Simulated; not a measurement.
**Molecular dynamics of GeH5ClO2 (part 1 of 4)**

GeH5ClO2, computed with RKS PBE/def2-SVP.

It belongs to a series of runs on one base structure; here: dynamics from the highest image of the converged band.

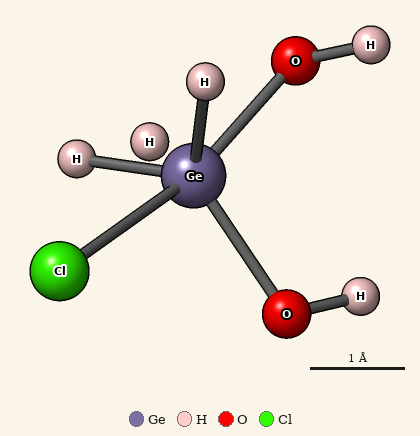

*The starting structure (ball-and-stick view, seen at a tilt). Sticks mark near contacts.*

Bond lengths as drawn: Cl–Ge 2.54 Å, Ge–H 1.53 to 1.83 Å, Ge–O 1.79 to 1.81 Å and H–O 0.98 Å.

Results in brief:

```json
{"quantity": "outcome", "value": "finished"}
{"quantity": "mean temperature over the second half", "value": "1623 K"}
{"quantity": "trajectory", "value": "200 steps, 100 fs"}
{"quantity": "ensemble", "value": "nve"}
{"quantity": "temperature in the input", "value": "100.0 K"}
{"quantity": "time step", "value": "0.5 fs"}
{"quantity": "potential energy (last step)", "value": "−73184.8110 eV"}
{"quantity": "mean-field energy (last step)", "value": "−73184.8110 eV"}
{"quantity": "largest force (length of the vector) (last step)", "value": "2.950 eV/Å"}
{"quantity": "hardware", "value": "2 threads of Arm Neoverse V1, 24 GiB of memory available, shared host"}
{"quantity": "wall time", "value": "6.1 min (CPU time 12 min)"}
{"quantity": "peak memory", "value": "0.15 GiB"}
```

Remarks:

So short a trajectory is not equilibrated.

Input file:
```yaml
crystal:
  periodic: [false, false, false]
  atoms:
    - { symbol: Ge, position_ang: [0.099022, 0.244734, -0.058352] }
    - { symbol: H, position_ang: [0.024808, -0.189522, 1.718916] }
    - { symbol: H, position_ang: [1.413927, -0.022643, -0.803244] }
    - { symbol: O, position_ang: [-1.103039, 1.475224, -0.54026] }
    - { symbol: H, position_ang: [-1.824987, 0.990242, -0.991972] }
    - { symbol: O, position_ang: [-0.755824, -1.326609, -0.355284] }
    - { symbol: H, position_ang: [-1.560757, -1.435781, 0.185961] }
    - { symbol: Cl, position_ang: [1.254593, 2.042362, 1.317842] }
    - { symbol: H, position_ang: [0.498558, 0.622994, 1.839592] }
basis:
  gaussian: { orbitals: def2-SVP }
hamiltonian:
  xc: pbe
md:
  timestep: 0.5
  n_steps: 200
  ensemble: nve
  temperature: 100.0
  initial_velocities: maxwell_boltzmann
  seed: 9328
```

Run as:
```bash
dft run input.yaml --threads 2 --pin off --max-ram 3072MiB --backend cpu --events-out ev --progress --plain --runs-dir out
```

The program's output:
```
Engine: dft, aarch64-unknown-linux-gnu
Functional definition: PBE
  parameter kappa = 0.804
  parameter beta = 0.06672455060314922
  exchange = pbe_x(kappa = kappa, mu = beta*pi^2/3)
  correlation = pbe_c(beta = beta)
1122 factors; their error is unknown
mean field evaluation 1: about -73173.3630 eV, gradient 7.8e1 eV
mean field evaluation 2: about -73075.8263 eV, gradient 2.1e2 eV
mean field evaluation 4: about -73182.9414 eV, gradient 1.8e1 eV
mean field evaluation 8: about -73183.7293 eV, gradient 1.7e-1 eV
mean field evaluation 16: about -73183.6692 eV, gradient 3.9e-4 eV
mean field -73183.66924891 eV, -2689.4502392249 hartree, gradient 5.1e-5 eV, S^2 0.000000; 0 other end points of the search recorded, 0 dependent functions left out
the calculation of the forces begins
reference -73183.66928008 eV, -2689.4502403702 hartree; 35, 35 occupied and 68, 68 virtual orbitals, 1122 factors
md step     0: t =     0.00 fs  T =   100.0 K  F+E_penalty+E_count = -73183.66924891 eV  E_kin = 0.090482 eV  conserved = -73183.57876691 eV  (27 SCF iters)
these checks for a lower state are left out or cut short: starts, cluster_reference, orbital_swaps, neighbouring_geometries, increment
1122 factors; their error is unknown
mean field -73183.66846555 eV, -2689.4502104369 hartree, gradient 1.1e-5 eV, S^2 0.000000; 0 other end points of the search recorded, 0 dependent functions left out
the calculation of the forces begins
reference -73183.66849673 eV, -2689.4502115826 hartree; 35, 35 occupied and 68, 68 virtual orbitals, 1122 factors
md step     1: t =     0.50 fs  T =    99.1 K  F+E_penalty+E_count = -73183.66846555 eV  E_kin = 0.089703 eV  conserved = -73183.57876254 eV  (30 SCF iters)
[... from here on the SCF iterations and repeated set-up lines of each step are left out, up to the last step ...]
md step     2: t =     1.00 fs  T =    96.7 K  F+E_penalty+E_count = -73183.66621878 eV  E_kin = 0.087479 eV  conserved = -73183.57874008 eV  (30 SCF iters)
md step     3: t =     1.50 fs  T =    93.0 K  F+E_penalty+E_count = -73183.66288129 eV  E_kin = 0.084175 eV  conserved = -73183.57870651 eV  (30 SCF iters)
md step     4: t =     2.00 fs  T =    88.8 K  F+E_penalty+E_count = -73183.65899305 eV  E_kin = 0.080321 eV  conserved = -73183.57867238 eV  (29 SCF iters)
md step     5: t =     2.50 fs  T =    84.5 K  F+E_penalty+E_count = -73183.65510237 eV  E_kin = 0.076456 eV  conserved = -73183.57864640 eV  (29 SCF iters)
md step     6: t =     3.00 fs  T =    80.7 K  F+E_penalty+E_count = -73183.65162423 eV  E_kin = 0.072990 eV  conserved = -73183.57863385 eV  (29 SCF iters)
md step     7: t =     3.50 fs  T =    77.5 K  F+E_penalty+E_count = -73183.64875565 eV  E_kin = 0.070120 eV  conserved = -73183.57863519 eV  (29 SCF iters)
md step     8: t =     4.00 fs  T =    75.0 K  F+E_penalty+E_count = -73183.64647164 eV  E_kin = 0.067826 eV  conserved = -73183.57864579 eV  (29 SCF iters)
md step     9: t =     4.50 fs  T =    72.9 K  F+E_penalty+E_count = -73183.64459854 eV  E_kin = 0.065940 eV  conserved = -73183.57865819 eV  (29 SCF iters)
md step    10: t =     5.00 fs  T =    71.0 K  F+E_penalty+E_count = -73183.64293252 eV  E_kin = 0.064267 eV  conserved = -73183.57866525 eV  (29 SCF iters)
md step    11: t =     5.50 fs  T =    69.3 K  F+E_penalty+E_count = -73183.64135212 eV  E_kin = 0.062689 eV  conserved = -73183.57866337 eV  (29 SCF iters)
md step    12: t =     6.00 fs  T =    67.7 K  F+E_penalty+E_count = -73183.63987299 eV  E_kin = 0.061218 eV  conserved = -73183.57865464 eV  (29 SCF iters)
md step    13: t =     6.50 fs  T =    66.3 K  F+E_penalty+E_count = -73183.63861669 eV  E_kin = 0.059971 eV  conserved = -73183.57864556 eV  (29 SCF iters)
md step    14: t =     7.00 fs  T =    65.3 K  F+E_penalty+E_count = -73183.63771355 eV  E_kin = 0.059071 eV  conserved = -73183.57864273 eV  (29 SCF iters)
md step    15: t =     7.50 fs  T =    64.7 K  F+E_penalty+E_count = -73183.63720248 eV  E_kin = 0.058554 eV  conserved = -73183.57864851 eV  (30 SCF iters)
md step    16: t =     8.00 fs  T =    64.5 K  F+E_penalty+E_count = -73183.63699663 eV  E_kin = 0.058338 eV  conserved = -73183.57865874 eV  (30 SCF iters)
md step    17: t =     8.50 fs  T =    64.4 K  F+E_penalty+E_count = -73183.63694597 eV  E_kin = 0.058281 eV  conserved = -73183.57866504 eV  (30 SCF iters)
md step    18: t =     9.00 fs  T =    64.4 K  F+E_penalty+E_count = -73183.63696421 eV  E_kin = 0.058305 eV  conserved = -73183.57865967 eV  (28 SCF iters)
md step    19: t =     9.50 fs  T =    64.7 K  F+E_penalty+E_count = -73183.63714605 eV  E_kin = 0.058506 eV  conserved = -73183.57864015 eV  (30 SCF iters)
md step    20: t =    10.00 fs  T =    65.4 K  F+E_penalty+E_count = -73183.63780418 eV  E_kin = 0.059194 eV  conserved = -73183.57861032 eV  (30 SCF iters)
md step    21: t =    10.50 fs  T =    67.2 K  F+E_penalty+E_count = -73183.63940309 eV  E_kin = 0.060822 eV  conserved = -73183.57858091 eV  (30 SCF iters)
md step    22: t =    11.00 fs  T =    70.6 K  F+E_penalty+E_count = -73183.64240615 eV  E_kin = 0.063844 eV  conserved = -73183.57856250 eV  (30 SCF iters)
md step    23: t =    11.50 fs  T =    75.8 K  F+E_penalty+E_count = -73183.64710557 eV  E_kin = 0.068542 eV  conserved = -73183.57856357 eV  (30 SCF iters)
md step    24: t =    12.00 fs  T =    82.8 K  F+E_penalty+E_count = -73183.65349190 eV  E_kin = 0.074905 eV  conserved = -73183.57858672 eV  (30 SCF iters)
md step    25: t =    12.50 fs  T =    91.3 K  F+E_penalty+E_count = -73183.66121695 eV  E_kin = 0.082590 eV  conserved = -73183.57862721 eV  (30 SCF iters)
md step    26: t =    13.00 fs  T =   100.6 K  F+E_penalty+E_count = -73183.66967294 eV  E_kin = 0.090999 eV  conserved = -73183.57867349 eV  (30 SCF iters)
md step    27: t =    13.50 fs  T =   109.9 K  F+E_penalty+E_count = -73183.67817731 eV  E_kin = 0.099468 eV  conserved = -73183.57870967 eV  (30 SCF iters)
md step    28: t =    14.00 fs  T =   118.8 K  F+E_penalty+E_count = -73183.68621781 eV  E_kin = 0.107496 eV  conserved = -73183.57872154 eV  (30 SCF iters)
md step    29: t =    14.50 fs  T =   127.1 K  F+E_penalty+E_count = -73183.69367370 eV  E_kin = 0.114972 eV  conserved = -73183.57870158 eV  (30 SCF iters)
md step    30: t =    15.00 fs  T =   135.1 K  F+E_penalty+E_count = -73183.70091968 eV  E_kin = 0.122265 eV  conserved = -73183.57865485 eV  (29 SCF iters)
md step    31: t =    15.50 fs  T =   143.8 K  F+E_penalty+E_count = -73183.70873294 eV  E_kin = 0.130133 eV  conserved = -73183.57859986 eV  (29 SCF iters)
md step    32: t =    16.00 fs  T =   154.1 K  F+E_penalty+E_count = -73183.71799908 eV  E_kin = 0.139437 eV  conserved = -73183.57856188 eV  (29 SCF iters)
md step    33: t =    16.50 fs  T =   166.6 K  F+E_penalty+E_count = -73183.72932231 eV  E_kin = 0.150762 eV  conserved = -73183.57856063 eV  (29 SCF iters)
md step    34: t =    17.00 fs  T =   181.4 K  F+E_penalty+E_count = -73183.74272824 eV  E_kin = 0.164130 eV  conserved = -73183.57859856 eV  (29 SCF iters)
md step    35: t =    17.50 fs  T =   197.8 K  F+E_penalty+E_count = -73183.75763280 eV  E_kin = 0.178975 eV  conserved = -73183.57865799 eV  (29 SCF iters)
md step    36: t =    18.00 fs  T =   214.9 K  F+E_penalty+E_count = -73183.77311532 eV  E_kin = 0.194405 eV  conserved = -73183.57871047 eV  (29 SCF iters)
md step    37: t =    18.50 fs  T =   231.7 K  F+E_penalty+E_count = -73183.78835799 eV  E_kin = 0.209626 eV  conserved = -73183.57873183 eV  (29 SCF iters)
md step    38: t =    19.00 fs  T =   247.9 K  F+E_penalty+E_count = -73183.80302348 eV  E_kin = 0.224310 eV  conserved = -73183.57871299 eV  (29 SCF iters)
md step    39: t =    19.50 fs  T =   263.8 K  F+E_penalty+E_count = -73183.81739602 eV  E_kin = 0.238732 eV  conserved = -73183.57866358 eV  (29 SCF iters)
md step    40: t =    20.00 fs  T =   280.3 K  F+E_penalty+E_count = -73183.83224054 eV  E_kin = 0.253635 eV  conserved = -73183.57860511 eV  (29 SCF iters)
md step    41: t =    20.50 fs  T =   298.3 K  F+E_penalty+E_count = -73183.84846773 eV  E_kin = 0.269905 eV  conserved = -73183.57856272 eV  (29 SCF iters)
md step    42: t =    21.00 fs  T =   318.5 K  F+E_penalty+E_count = -73183.86674255 eV  E_kin = 0.288186 eV  conserved = -73183.57855652 eV  (29 SCF iters)
md step    43: t =    21.50 fs  T =   341.0 K  F+E_penalty+E_count = -73183.88717280 eV  E_kin = 0.308578 eV  conserved = -73183.57859459 eV  (29 SCF iters)
md step    44: t =    22.00 fs  T =   365.3 K  F+E_penalty+E_count = -73183.90918302 eV  E_kin = 0.330512 eV  conserved = -73183.57867084 eV  (29 SCF iters)
md step    45: t =    22.50 fs  T =   390.0 K  F+E_penalty+E_count = -73183.93163054 eV  E_kin = 0.352869 eV  conserved = -73183.57876163 eV  (29 SCF iters)
md step    46: t =    23.00 fs  T =   413.7 K  F+E_penalty+E_count = -73183.95318278 eV  E_kin = 0.374352 eV  conserved = -73183.57883123 eV  (30 SCF iters)
md step    47: t =    23.50 fs  T =   435.5 K  F+E_penalty+E_count = -73183.97287310 eV  E_kin = 0.394030 eV  conserved = -73183.57884359 eV  (30 SCF iters)
md step    48: t =    24.00 fs  T =   455.2 K  F+E_penalty+E_count = -73183.99063167 eV  E_kin = 0.411846 eV  conserved = -73183.57878554 eV  (30 SCF iters)
md step    49: t =    24.50 fs  T =   473.9 K  F+E_penalty+E_count = -73184.00746105 eV  E_kin = 0.428778 eV  conserved = -73183.57868258 eV  (30 SCF iters)
md step    50: t =    25.00 fs  T =   493.4 K  F+E_penalty+E_count = -73184.02500488 eV  E_kin = 0.446408 eV  conserved = -73183.57859670 eV  (29 SCF iters)
md step    51: t =    25.50 fs  T =   515.0 K  F+E_penalty+E_count = -73184.04459702 eV  E_kin = 0.466009 eV  conserved = -73183.57858767 eV  (29 SCF iters)
md step    52: t =    26.00 fs  T =   539.0 K  F+E_penalty+E_count = -73184.06636912 eV  E_kin = 0.487702 eV  conserved = -73183.57866673 eV  (29 SCF iters)
md step    53: t =    26.50 fs  T =   564.0 K  F+E_penalty+E_count = -73184.08909773 eV  E_kin = 0.510314 eV  conserved = -73183.57878422 eV  (29 SCF iters)
md step    54: t =    27.00 fs  T =   588.1 K  F+E_penalty+E_count = -73184.11095575 eV  E_kin = 0.532088 eV  conserved = -73183.57886732 eV  (30 SCF iters)
md step    55: t =    27.50 fs  T =   609.8 K  F+E_penalty+E_count = -73184.13061920 eV  E_kin = 0.551749 eV  conserved = -73183.57887059 eV  (30 SCF iters)
md step    56: t =    28.00 fs  T =   629.0 K  F+E_penalty+E_count = -73184.14797613 eV  E_kin = 0.569177 eV  conserved = -73183.57879961 eV  (30 SCF iters)
md step    57: t =    28.50 fs  T =   647.0 K  F+E_penalty+E_count = -73184.16407560 eV  E_kin = 0.585379 eV  conserved = -73183.57869631 eV  (28 SCF iters)
md step    58: t =    29.00 fs  T =   665.2 K  F+E_penalty+E_count = -73184.18048747 eV  E_kin = 0.601874 eV  conserved = -73183.57861356 eV  (29 SCF iters)
md step    59: t =    29.50 fs  T =   685.1 K  F+E_penalty+E_count = -73184.19847825 eV  E_kin = 0.619887 eV  conserved = -73183.57859087 eV  (29 SCF iters)
md step    60: t =    30.00 fs  T =   707.0 K  F+E_penalty+E_count = -73184.21838507 eV  E_kin = 0.639744 eV  conserved = -73183.57864111 eV  (29 SCF iters)
md step    61: t =    30.50 fs  T =   730.2 K  F+E_penalty+E_count = -73184.23941872 eV  E_kin = 0.660674 eV  conserved = -73183.57874434 eV  (29 SCF iters)
md step    62: t =    31.00 fs  T =   752.8 K  F+E_penalty+E_count = -73184.25998480 eV  E_kin = 0.681133 eV  conserved = -73183.57885214 eV  (29 SCF iters)
md step    63: t =    31.50 fs  T =   773.1 K  F+E_penalty+E_count = -73184.27844787 eV  E_kin = 0.699543 eV  conserved = -73183.57890471 eV  (29 SCF iters)
md step    64: t =    32.00 fs  T =   790.4 K  F+E_penalty+E_count = -73184.29405138 eV  E_kin = 0.715189 eV  conserved = -73183.57886265 eV  (30 SCF iters)
md step    65: t =    32.50 fs  T =   805.4 K  F+E_penalty+E_count = -73184.30749192 eV  E_kin = 0.728751 eV  conserved = -73183.57874117 eV  (29 SCF iters)
md step    66: t =    33.00 fs  T =   820.1 K  F+E_penalty+E_count = -73184.32065175 eV  E_kin = 0.742038 eV  conserved = -73183.57861333 eV  (29 SCF iters)
md step    67: t =    33.50 fs  T =   836.5 K  F+E_penalty+E_count = -73184.33547198 eV  E_kin = 0.756906 eV  conserved = -73183.57856560 eV  (29 SCF iters)
md step    68: t =    34.00 fs  T =   855.5 K  F+E_penalty+E_count = -73184.35267467 eV  E_kin = 0.774049 eV  conserved = -73183.57862543 eV  (29 SCF iters)
md step    69: t =    34.50 fs  T =   876.0 K  F+E_penalty+E_count = -73184.37134262 eV  E_kin = 0.792599 eV  conserved = -73183.57874321 eV  (29 SCF iters)
md step    70: t =    35.00 fs  T =   896.1 K  F+E_penalty+E_count = -73184.38966499 eV  E_kin = 0.810831 eV  conserved = -73183.57883413 eV  (29 SCF iters)
md step    71: t =    35.50 fs  T =   914.4 K  F+E_penalty+E_count = -73184.40620474 eV  E_kin = 0.827359 eV  conserved = -73183.57884564 eV  (29 SCF iters)
md step    72: t =    36.00 fs  T =   930.5 K  F+E_penalty+E_count = -73184.42072940 eV  E_kin = 0.841948 eV  conserved = -73183.57878110 eV  (29 SCF iters)
md step    73: t =    36.50 fs  T =   945.5 K  F+E_penalty+E_count = -73184.43419297 eV  E_kin = 0.855509 eV  conserved = -73183.57868403 eV  (29 SCF iters)
md step    74: t =    37.00 fs  T =   960.9 K  F+E_penalty+E_count = -73184.44807802 eV  E_kin = 0.869470 eV  conserved = -73183.57860768 eV  (29 SCF iters)
md step    75: t =    37.50 fs  T =   978.1 K  F+E_penalty+E_count = -73184.46356387 eV  E_kin = 0.884974 eV  conserved = -73183.57859026 eV  (29 SCF iters)
md step    76: t =    38.00 fs  T =   997.2 K  F+E_penalty+E_count = -73184.48091864 eV  E_kin = 0.902277 eV  conserved = -73183.57864157 eV  (29 SCF iters)
md step    77: t =    38.50 fs  T =  1017.4 K  F+E_penalty+E_count = -73184.49934557 eV  E_kin = 0.920607 eV  conserved = -73183.57873868 eV  (28 SCF iters)
md step    78: t =    39.00 fs  T =  1037.3 K  F+E_penalty+E_count = -73184.51735660 eV  E_kin = 0.938526 eV  conserved = -73183.57883092 eV  (29 SCF iters)
md step    79: t =    39.50 fs  T =  1055.1 K  F+E_penalty+E_count = -73184.53356629 eV  E_kin = 0.954704 eV  conserved = -73183.57886193 eV  (29 SCF iters)
md step    80: t =    40.00 fs  T =  1070.6 K  F+E_penalty+E_count = -73184.54754810 eV  E_kin = 0.968742 eV  conserved = -73183.57880572 eV  (29 SCF iters)
md step    81: t =    40.50 fs  T =  1084.8 K  F+E_penalty+E_count = -73184.56020057 eV  E_kin = 0.981506 eV  conserved = -73183.57869495 eV  (29 SCF iters)
md step    82: t =    41.00 fs  T =  1099.2 K  F+E_penalty+E_count = -73184.57321894 eV  E_kin = 0.994609 eV  conserved = -73183.57861000 eV  (29 SCF iters)
md step    83: t =    41.50 fs  T =  1115.4 K  F+E_penalty+E_count = -73184.58789492 eV  E_kin = 1.009281 eV  conserved = -73183.57861441 eV  (29 SCF iters)
md step    84: t =    42.00 fs  T =  1133.3 K  F+E_penalty+E_count = -73184.60416987 eV  E_kin = 1.025470 eV  conserved = -73183.57870006 eV  (29 SCF iters)
md step    85: t =    42.50 fs  T =  1151.6 K  F+E_penalty+E_count = -73184.62075162 eV  E_kin = 1.041955 eV  conserved = -73183.57879695 eV  (29 SCF iters)
md step    86: t =    43.00 fs  T =  1168.5 K  F+E_penalty+E_count = -73184.63615542 eV  E_kin = 1.057320 eV  conserved = -73183.57883592 eV  (29 SCF iters)
md step    87: t =    43.50 fs  T =  1183.6 K  F+E_penalty+E_count = -73184.64974854 eV  E_kin = 1.070948 eV  conserved = -73183.57880014 eV  (30 SCF iters)
md step    88: t =    44.00 fs  T =  1197.3 K  F+E_penalty+E_count = -73184.66204361 eV  E_kin = 1.083322 eV  conserved = -73183.57872206 eV  (29 SCF iters)
md step    89: t =    44.50 fs  T =  1210.8 K  F+E_penalty+E_count = -73184.67422946 eV  E_kin = 1.095578 eV  conserved = -73183.57865190 eV  (30 SCF iters)
md step    90: t =    45.00 fs  T =  1225.4 K  F+E_penalty+E_count = -73184.68739675 eV  E_kin = 1.108768 eV  conserved = -73183.57862867 eV  (29 SCF iters)
md step    91: t =    45.50 fs  T =  1241.4 K  F+E_penalty+E_count = -73184.70191487 eV  E_kin = 1.123248 eV  conserved = -73183.57866662 eV  (29 SCF iters)
md step    92: t =    46.00 fs  T =  1258.2 K  F+E_penalty+E_count = -73184.71720065 eV  E_kin = 1.138449 eV  conserved = -73183.57875150 eV  (29 SCF iters)
md step    93: t =    46.50 fs  T =  1274.4 K  F+E_penalty+E_count = -73184.73194472 eV  E_kin = 1.153100 eV  conserved = -73183.57884486 eV  (29 SCF iters)
md step    94: t =    47.00 fs  T =  1288.5 K  F+E_penalty+E_count = -73184.74473238 eV  E_kin = 1.165838 eV  conserved = -73183.57889463 eV  (29 SCF iters)
md step    95: t =    47.50 fs  T =  1299.7 K  F+E_penalty+E_count = -73184.75484805 eV  E_kin = 1.175985 eV  conserved = -73183.57886304 eV  (29 SCF iters)
md step    96: t =    48.00 fs  T =  1308.6 K  F+E_penalty+E_count = -73184.76282964 eV  E_kin = 1.184070 eV  conserved = -73183.57875942 eV  (29 SCF iters)
md step    97: t =    48.50 fs  T =  1317.0 K  F+E_penalty+E_count = -73184.77028513 eV  E_kin = 1.191634 eV  conserved = -73183.57865142 eV  (29 SCF iters)
md step    98: t =    49.00 fs  T =  1326.5 K  F+E_penalty+E_count = -73184.77885978 eV  E_kin = 1.200238 eV  conserved = -73183.57862169 eV  (30 SCF iters)
md step    99: t =    49.50 fs  T =  1337.6 K  F+E_penalty+E_count = -73184.78900296 eV  E_kin = 1.210305 eV  conserved = -73183.57869832 eV  (29 SCF iters)
md step   100: t =    50.00 fs  T =  1349.1 K  F+E_penalty+E_count = -73184.79956098 eV  E_kin = 1.220736 eV  conserved = -73183.57882545 eV  (30 SCF iters)
md step   101: t =    50.50 fs  T =  1359.1 K  F+E_penalty+E_count = -73184.80860880 eV  E_kin = 1.229698 eV  conserved = -73183.57891071 eV  (29 SCF iters)
md step   102: t =    51.00 fs  T =  1365.9 K  F+E_penalty+E_count = -73184.81482992 eV  E_kin = 1.235930 eV  conserved = -73183.57889986 eV  (29 SCF iters)
md step   103: t =    51.50 fs  T =  1369.9 K  F+E_penalty+E_count = -73184.81835746 eV  E_kin = 1.239550 eV  conserved = -73183.57880745 eV  (29 SCF iters)
```
